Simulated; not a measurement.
# Geometry relaxation, with input and output: Rb5LaAl3 (part 1 of 2)

The run: geometry relaxation of Rb5LaAl3 (P6/mmm, 9 atoms in the cell). Method and program: DFT PBE, scalar-relativistic, plane waves, PAW, no spin polarisation.

The structure was made by a generator, so it may or may not be a known phase. Figures and captions count atoms from 1; the log counts them from 0 in places.

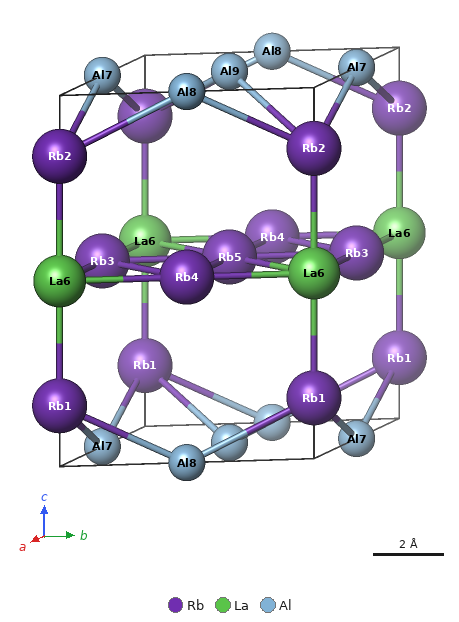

Figure 1. The structure as given in the input (ball-and-stick view of the cell of the calculation, seen slightly off an axis; atoms are numbered from 1 in the order of the input). An atom can appear more than once, as a periodic image.

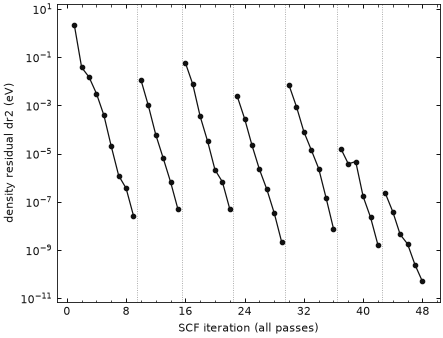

Figure 2. Convergence of the self-consistent field: density residual dr2 against the SCF iteration. The dotted lines part the SCF passes of the relaxation: geometry steps, rejected trials and re-solves on a re-selected basis. The 7 passes take 6 to 9 iterations each, 48 in all.

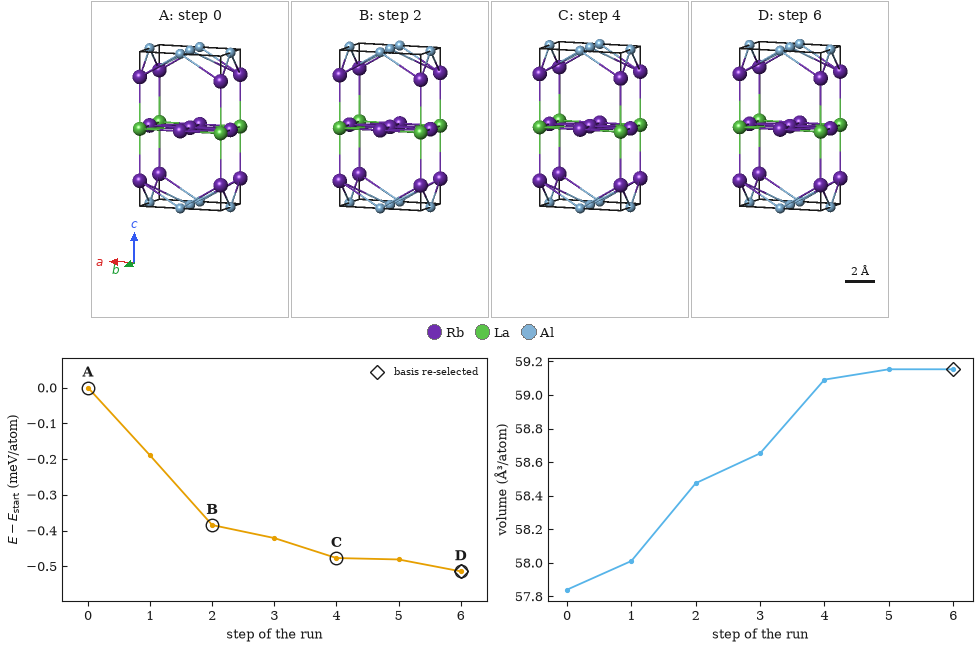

Figure 3. Frames of the relaxation (ball-and-stick view of the cell of the calculation, seen at an oblique angle) above the curves, on which the letters mark them (the first geometry is step 0 here and step 1 in the log).

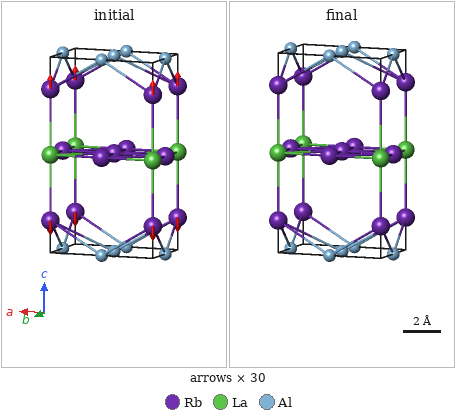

Figure 4. Before (left) and after (right) the relaxation, at one scale (ball-and-stick view of the cell of the calculation, seen at an oblique angle). The red arrows give the displacements (without the part carried along by the change of the cell), magnified 30 times. Over 5 geometry steps the energy falls by 0.5 meV per atom. Largest force component: 0.057 eV/Å at the start, 0.0022 eV/Å at the end. Pressure: 0.03 GPa at the start and 0.00 GPa at the end. The largest moves relative to the cell, 0.028 Å, are those of Rb1 and Rb2. La and Al stay in place. The volume changes by +2.3 %, with a = b 7.450 → 7.457 Å (+0.1 %), c 10.829 → 11.054 Å (+2.1 %). Among the contacts that change: Rb1–La6 3.639 → 3.743 Å, Rb1–Rb2 3.550 → 3.568 Å, Rb1–Al7 4.127 → 4.133 Å. The space group stays P6/mmm (No. 191). A last SCF at the same geometry on a re-selected plane-wave basis shifts the energy by next to nothing (0.0 meV per atom). (Atoms are counted from 1 in the order of the input.)

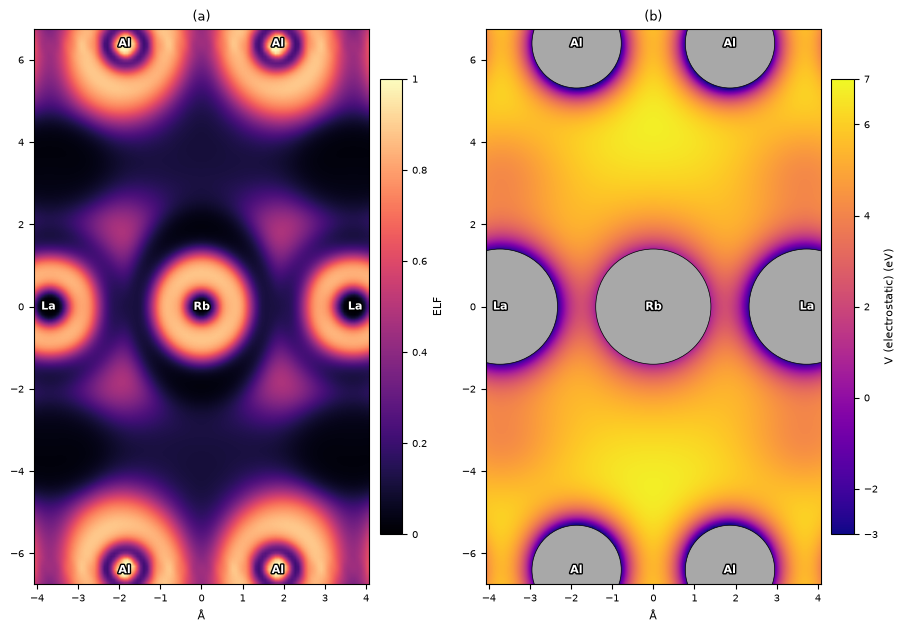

Figure 5. (a) ELF; (b) electrostatic potential energy of an electron on the (101̄) plane of the conventional cell. Grey discs, where drawn, cover atomic cores. Rb–La (3.73 Å): the ELF is about 0.10 at the midpoint; no localised pair between them. The strong features right at Rb and La lie inside the PAW spheres (semicore, d or f shells) and say nothing about bonding. Outside the cores the potential energy rises away from the atoms and is highest about 2.7 Å from the nearest atoms; outside the discs it spans about 10 eV, and its zero is arbitrary. Core electrons are frozen (PAW), so the fields are smoothed inside the atomic spheres.

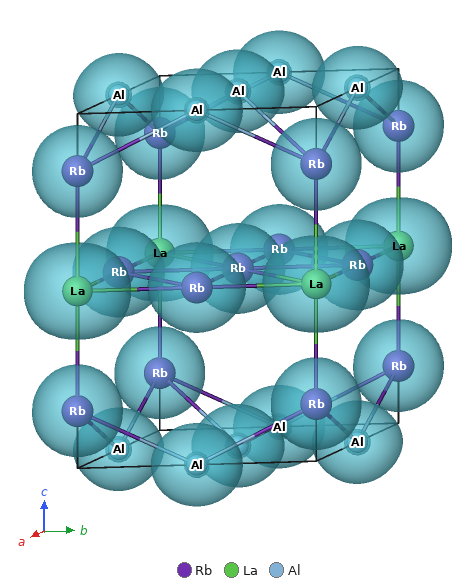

Figure 6. Isosurface of the valence charge density (pseudo) at 0.1 e/Å³ (cyan), seen slightly off an axis. Sticks mark near contacts. The outline is the cell set on symmetry axes. At this value the density breaks into separate islands; it holds about 80 % of the electrons treated as valence (semicore included). It is pinched off along the Rb–Rb (3.57 Å), Rb–La (3.73 Å), Rb–Al (4.13 Å) and Rb–Rb (3.73 Å) contacts. On the grid the lowest density along these lines, outside the cores, is 0.04 e/Å³ (Rb–Rb, 3.57 Å), 0.08 e/Å³ (Rb–La, 3.73 Å), 0.03 e/Å³ (Rb–Al, 4.13 Å) and 0.04 e/Å³ (Rb–Rb, 3.73 Å).

These pictures come from the run below.

The input:
```yaml
crystal:
  lattice:
    - [7.4504353763, 0.0, 0.0]
    - [-3.7252176882, 6.4522663052, 0.0]
    - [0.0, 0.0, 10.8287226148]
  atoms:
    - { symbol: Rb, position: [0.0, 0.0, 0.1639243202] }
    - { symbol: Rb, position: [0.0, 0.0, 0.8360756798] }
    - { symbol: Rb, position: [0.5, 0.0, 0.5] }
    - { symbol: Rb, position: [0.0, 0.5, 0.5] }
    - { symbol: Rb, position: [0.5, 0.5, 0.5] }
    - { symbol: La, position: [0.0, 0.0, 0.5] }
    - { symbol: Al, position: [0.5, 0.0, 0.0] }
    - { symbol: Al, position: [0.0, 0.5, 0.0] }
    - { symbol: Al, position: [0.5, 0.5, 0.0] }
basis:
  ecutwfc: 420
kpoints:
  mp_grid: { grid: [6, 6, 4] }
hamiltonian:
  xc: pbe
scf:
  occupations: { method: gaussian, width: 0.1 }
output:
  forces: true
  stress: true
  eigenvalues: true
  write_density: true
  write_potential: true
  elf: true
  volumetric_format: npy
relax:
  adjacent_minimum: "off"
  f_tol: 0.01
  max_steps: 80
  cell: { stress_tol: 0.05 }
```

Launch command:
```bash
dft run input.yaml --threads 1 --pin off --max-ram 2560MiB --backend cpu --events-out ev --progress --plain --runs-dir out
```

What the program printed:
```
Engine: dft, x86_64-unknown-linux-gnu
Pseudopotentials: kind: paw
Pseudopotential: Rb, paw, valence charge 9, recommended cutoff 420 eV (normal), Rb.paw
Pseudopotential: La, paw, valence charge 11, recommended cutoff 420 eV (normal), La.paw
Pseudopotential: Al, paw, valence charge 3, recommended cutoff 420 eV (normal), Al.paw
Functional definition: PBE
  parameter kappa = 0.804
  parameter beta = 0.06672455060314922
  exchange = pbe_x(kappa = kappa, mu = beta*pi^2/3)
  correlation = pbe_c(beta = beta)
Crystal: 9 atoms, lattice volume = 520.560 Å³
Basis set: ecut = 420 eV, 10189 PW (Γ), exchange–correlation on 100×100×150 points (8 copies of the dense FFT grid, shifted against one another)
Bands: 42, of which v1, the nominal top of the filled ones, is band 33 counted from 1 (32 counted from 0)
Symmetry: 24 space group operations
Space group: P6/mmm (ITA 191), of the structure as read, at distance tolerance 8.0e-5 Å
k-points: 21 of 144
Non-local potential: Rb, projectors of the file, l = 0: 3, l = 1: 2, l = 2: 2
Non-local potential: La, projectors of the file, l = 0: 3, l = 1: 2, l = 2: 2, l = 3: 3
Non-local potential: Al, projectors of the file, l = 0: 2, l = 1: 2, l = 2: 1
PAW form: soft (Blöchl's): semilocal exchange-correlation on the pseudo side does not see the compensation charge
PAW one-centre angular grid: Rb, 110 points (default); XC on 64 Gauss nodes
PAW one-centre angular grid: La, 590 points (default); XC on 64 Gauss nodes
PAW one-centre angular grid: Al, 110 points (default); XC on 64 Gauss nodes
Initial density: superposition of atomic densities (neutral atoms: chi_scale 0, normalization atom), corrected by the library's trained network
Initial wavefunctions: pseudopotential atomic-orbital guess
Functional: x = pbe(κ = 0.804, μ = 0.2195149727645171), c = pbe(β = 0.06672455060314922)
SCF iter   1: F=—  HF=-24190.008586 eV  |F-HF|=—  |Δ(HF+E_count)|=         —  Δρ=5.64e-3  dr2=2.28e0  ethr=1.77e-3  ⟨swp⟩=7.7  Hψ=3675  notcnv=0
preconditioner: auto → Kerker (q_TF=auto, 1.929 Å⁻¹)  [metal: Δε(μ)=0.003 eV  Ē_g=2.412 eV  σ=0.100 eV  W_gap=0.02  n_scr=54 (ndim 8)  ℏωp=6.7 eV  f_vac=0.000  D(μ)=22.75/eV (n_scr^D=182)]
SCF iter   2: F=—  HF=-24189.927151 eV  |F-HF|=—  |Δ(HF+E_count)|=   8.14e-2  Δρ=1.77e-3  dr2=3.78e-2  ethr=1.77e-3  ⟨swp⟩=2.9  Hψ=1250  notcnv=0
SCF iter   3: F=—  HF=-24189.929833 eV  |F-HF|=—  |Δ(HF+E_count)|=   2.68e-3  Δρ=1.11e-3  dr2=1.50e-2  ethr=5.81e-5  ⟨swp⟩=2.0  Hψ=954  notcnv=0
SCF iter   4: F=—  HF=-24189.931380 eV  |F-HF|=—  |Δ(HF+E_count)|=   1.55e-3  Δρ=2.62e-4  dr2=3.11e-3  ethr=2.30e-5  ⟨swp⟩=2.9  Hψ=1669  notcnv=0
SCF iter   5: F=—  HF=-24189.931531 eV  |F-HF|=—  |Δ(HF+E_count)|=   1.52e-4  Δρ=9.64e-5  dr2=3.96e-4  ethr=4.78e-6  ⟨swp⟩=1.7  Hψ=963  notcnv=0
SCF iter   6: F=—  HF=-24189.931556 eV  |F-HF|=—  |Δ(HF+E_count)|=   2.50e-5  Δρ=3.31e-5  dr2=2.00e-5  ethr=6.10e-7  ⟨swp⟩=2.2  Hψ=1089  notcnv=0
SCF iter   7: F=—  HF=-24189.931230 eV  |F-HF|=—  |Δ(HF+E_count)|=   3.26e-4  Δρ=1.15e-5  dr2=1.23e-6  ethr=3.08e-8  ⟨swp⟩=2.8  Hψ=1610  notcnv=0
SCF iter   8: F=—  HF=-24189.931231 eV  |F-HF|=—  |Δ(HF+E_count)|=   8.69e-7  Δρ=4.33e-6  dr2=3.68e-7  ethr=1.90e-9  ⟨swp⟩=2.6  Hψ=1639  notcnv=0
SCF iter   9: F=-24189.931231 eV  HF=-24189.931231 eV  |F-HF|=8.22e-10  |Δ(HF+E_count)|=   4.32e-8  Δρ=1.15e-6  dr2=2.66e-8  ethr=1.54e-10  ⟨swp⟩=17.1  Hψ=9275  notcnv=0
SCF 1 converged in 9 iterations: F = -24189.931231 eV  dr2 = 2.66e-8
  greatest PAW one-centre occupation: 0.976 electrons in one spin orbital (limit 2), on the Rb atom at site 4 (counted from 0), in its partial waves of l = 0
relax step   1: F+E_penalty+E_count = -24189.93123108 eV  Δ(F+E_penalty+E_count) = +0.000e0 eV  max|allowed force component| = 5.699e-2 eV/Å  Δτ_max = 0.0000 Å  P = +0.030 GPa  Ω = 520.560 Å³  (9 SCF iters, dr2 threshold 1.00e-7 eV, accepted)
Crystal: 9 atoms, lattice volume = 522.099 Å³
Initial density: handed on by an earlier stage of this run
Initial wavefunctions: those handed on with the density
iter 1 solved again at ethr=1.77e-5 eV; its pass at ethr=3.10e-3 eV (dr2=1.15e-2 eV) is discarded
SCF iter   1: F=—  HF=-24189.933661 eV  |F-HF|=—  |Δ(HF+E_count)|=         —  Δρ=4.55e-4  dr2=1.16e-2  ethr=1.77e-5  ⟨swp⟩=1.4  Hψ=3763  notcnv=0
preconditioner: auto → Kerker (q_TF=auto, 1.928 Å⁻¹)  [metal: Δε(μ)=0.010 eV  Ē_g=2.248 eV  σ=0.100 eV  W_gap=0.06  n_scr=54 (ndim 8)  ℏωp=6.7 eV  f_vac=0.000  D(μ)=22.74/eV (n_scr^D=182)]
SCF iter   2: F=—  HF=-24189.933320 eV  |F-HF|=—  |Δ(HF+E_count)|=   3.41e-4  Δρ=1.60e-4  dr2=9.98e-4  ethr=1.77e-5  ⟨swp⟩=1.9  Hψ=938  notcnv=0
SCF iter   3: F=—  HF=-24189.933277 eV  |F-HF|=—  |Δ(HF+E_count)|=   4.33e-5  Δρ=5.26e-5  dr2=6.22e-5  ethr=1.53e-6  ⟨swp⟩=2.0  Hψ=1039  notcnv=0
SCF iter   4: F=—  HF=-24189.932941 eV  |F-HF|=—  |Δ(HF+E_count)|=   3.36e-4  Δρ=1.57e-5  dr2=6.69e-6  ethr=9.57e-8  ⟨swp⟩=2.2  Hψ=1600  notcnv=0
SCF iter   5: F=—  HF=-24189.932940 eV  |F-HF|=—  |Δ(HF+E_count)|=   4.11e-7  Δρ=6.05e-6  dr2=6.81e-7  ethr=1.03e-8  ⟨swp⟩=2.0  Hψ=931  notcnv=0
SCF iter   6: F=-24189.932940 eV  HF=-24189.932940 eV  |F-HF|=1.71e-9  |Δ(HF+E_count)|=   7.14e-8  Δρ=2.29e-6  dr2=4.98e-8  ethr=3.12e-10  ⟨swp⟩=15.7  Hψ=7522  notcnv=0
SCF 2 converged in 6 iterations: F = -24189.932940 eV  dr2 = 4.98e-8
relax step   2: F+E_penalty+E_count = -24189.93294016 eV  Δ(F+E_penalty+E_count) = -1.709e-3 eV  max|allowed force component| = 2.951e-2 eV/Å  Δτ_max = 0.0110 Å  P = +0.029 GPa  Ω = 522.099 Å³  energy of the carried Pulay correction = -3.451e-5 eV  (6 SCF iters, dr2 threshold 2.03e-7 eV, accepted)
Crystal: 9 atoms, lattice volume = 526.271 Å³
Basis set: ecut = 420 eV, 10285 PW (Γ), exchange–correlation on 100×100×150 points (8 copies of the dense FFT grid, shifted against one another)
iter 1 solved again at ethr=9.18e-5 eV; its pass at ethr=3.10e-3 eV (dr2=5.97e-2 eV) is discarded
SCF iter   1: F=—  HF=-24189.937676 eV  |F-HF|=—  |Δ(HF+E_count)|=         —  Δρ=1.02e-3  dr2=5.93e-2  ethr=9.18e-5  ⟨swp⟩=2.9  Hψ=4227  notcnv=0
preconditioner: auto → Kerker (q_TF=auto, 1.925 Å⁻¹)  [metal: Δε(μ)=0.008 eV  Ē_g=2.266 eV  σ=0.100 eV  W_gap=0.04  n_scr=54 (ndim 8)  ℏωp=6.7 eV  f_vac=0.000  D(μ)=23.18/eV (n_scr^D=206)]
SCF iter   2: F=—  HF=-24189.935682 eV  |F-HF|=—  |Δ(HF+E_count)|=   1.99e-3  Δρ=4.13e-4  dr2=7.62e-3  ethr=9.12e-5  ⟨swp⟩=2.0  Hψ=1095  notcnv=0
SCF iter   3: F=—  HF=-24189.935051 eV  |F-HF|=—  |Δ(HF+E_count)|=   6.31e-4  Δρ=1.11e-4  dr2=3.53e-4  ethr=1.17e-5  ⟨swp⟩=2.0  Hψ=1434  notcnv=0
SCF iter   4: F=—  HF=-24189.935013 eV  |F-HF|=—  |Δ(HF+E_count)|=   3.86e-5  Δρ=3.83e-5  dr2=3.31e-5  ethr=5.43e-7  ⟨swp⟩=1.8  Hψ=1169  notcnv=0
SCF iter   5: F=—  HF=-24189.934691 eV  |F-HF|=—  |Δ(HF+E_count)|=   3.21e-4  Δρ=1.31e-5  dr2=2.15e-6  ethr=5.09e-8  ⟨swp⟩=2.2  Hψ=1383  notcnv=0
SCF iter   6: F=—  HF=-24189.934692 eV  |F-HF|=—  |Δ(HF+E_count)|=   2.00e-7  Δρ=4.85e-6  dr2=6.78e-7  ethr=3.30e-9  ⟨swp⟩=2.2  Hψ=1528  notcnv=0
SCF iter   7: F=-24189.934692 eV  HF=-24189.934692 eV  |F-HF|=1.81e-8  |Δ(HF+E_count)|=   5.48e-8  Δρ=1.48e-6  dr2=5.04e-8  ethr=8.37e-11  ⟨swp⟩=14.1  Hψ=8121  notcnv=0
SCF 3 converged in 7 iterations: F = -24189.934692 eV  dr2 = 5.04e-8
relax step   3: F+E_penalty+E_count = -24189.93469161 eV  Δ(F+E_penalty+E_count) = -1.751e-3 eV  max|allowed force component| = 2.060e-2 eV/Å  Δτ_max = 0.0207 Å  P = +0.025 GPa  Ω = 526.271 Å³  energy of the carried Pulay correction = -1.276e-4 eV  (7 SCF iters, dr2 threshold 5.44e-8 eV, accepted)
Crystal: 9 atoms, lattice volume = 527.870 Å³
Basis set: ecut = 420 eV, 10309 PW (Γ), exchange–correlation on 100×100×150 points (8 copies of the dense FFT grid, shifted against one another)
iter 1 solved again at ethr=3.84e-6 eV; its pass at ethr=3.10e-3 eV (dr2=2.50e-3 eV) is discarded
SCF iter   1: F=—  HF=-24189.935447 eV  |F-HF|=—  |Δ(HF+E_count)|=         —  Δρ=2.21e-4  dr2=2.42e-3  ethr=3.84e-6  ⟨swp⟩=2.4  Hψ=4419  notcnv=0
preconditioner: auto → Kerker (q_TF=auto, 1.924 Å⁻¹)  [metal: Δε(μ)=0.010 eV  Ē_g=2.231 eV  σ=0.100 eV  W_gap=0.06  n_scr=54 (ndim 8)  ℏωp=6.7 eV  f_vac=0.000  D(μ)=22.91/eV (n_scr^D=182)]
SCF iter   2: F=—  HF=-24189.935360 eV  |F-HF|=—  |Δ(HF+E_count)|=   8.68e-5  Δρ=8.06e-5  dr2=2.84e-4  ethr=3.72e-6  ⟨swp⟩=1.9  Hψ=961  notcnv=0
SCF iter   3: F=—  HF=-24189.935332 eV  |F-HF|=—  |Δ(HF+E_count)|=   2.79e-5  Δρ=3.09e-5  dr2=2.21e-5  ethr=4.37e-7  ⟨swp⟩=2.0  Hψ=1563  notcnv=0
SCF iter   4: F=—  HF=-24189.935020 eV  |F-HF|=—  |Δ(HF+E_count)|=   3.12e-4  Δρ=1.03e-5  dr2=2.23e-6  ethr=3.40e-8  ⟨swp⟩=1.9  Hψ=1068  notcnv=0
SCF iter   5: F=—  HF=-24189.935020 eV  |F-HF|=—  |Δ(HF+E_count)|=   8.29e-8  Δρ=3.31e-6  dr2=3.33e-7  ethr=3.42e-9  ⟨swp⟩=2.5  Hψ=1357  notcnv=0
SCF iter   6: F=—  HF=-24189.935020 eV  |F-HF|=—  |Δ(HF+E_count)|=   1.49e-8  Δρ=1.20e-6  dr2=3.44e-8  ethr=5.13e-10  ⟨swp⟩=2.2  Hψ=1109  notcnv=0
SCF iter   7: F=-24189.935020 eV  HF=-24189.935020 eV  |F-HF|=6.55e-11  |Δ(HF+E_count)|=   3.59e-9  Δρ=3.70e-7  dr2=2.19e-9  ethr=4.08e-11  ⟨swp⟩=12.7  Hψ=6376  notcnv=0
SCF 4 converged in 7 iterations: F = -24189.935020 eV  dr2 = 2.19e-9
relax step   4: F+E_penalty+E_count = -24189.93501983 eV  Δ(F+E_penalty+E_count) = -3.282e-4 eV  max|allowed force component| = 2.260e-2 eV/Å  Δτ_max = 0.0016 Å  P = +0.021 GPa  Ω = 527.870 Å³  energy of the carried Pulay correction = -1.630e-4 eV  (7 SCF iters, dr2 threshold 2.65e-8 eV, accepted)
Crystal: 9 atoms, lattice volume = 531.822 Å³
Basis set: ecut = 420 eV, 10429 PW (Γ), exchange–correlation on 100×100×150 points (8 copies of the dense FFT grid, shifted against one another)
iter 1 solved again at ethr=1.16e-5 eV; its pass at ethr=3.10e-3 eV (dr2=7.54e-3 eV) is discarded
```

Time and hardware: the PBE cell relaxation behind this (9 atoms in its input) took 8.7 min (wall time) on one thread of Intel Xeon at 2.5 GHz (Skylake/Cascade Lake), with a peak memory of 0.86 GiB. The host was shared, so the time is rough. The program was a development build.
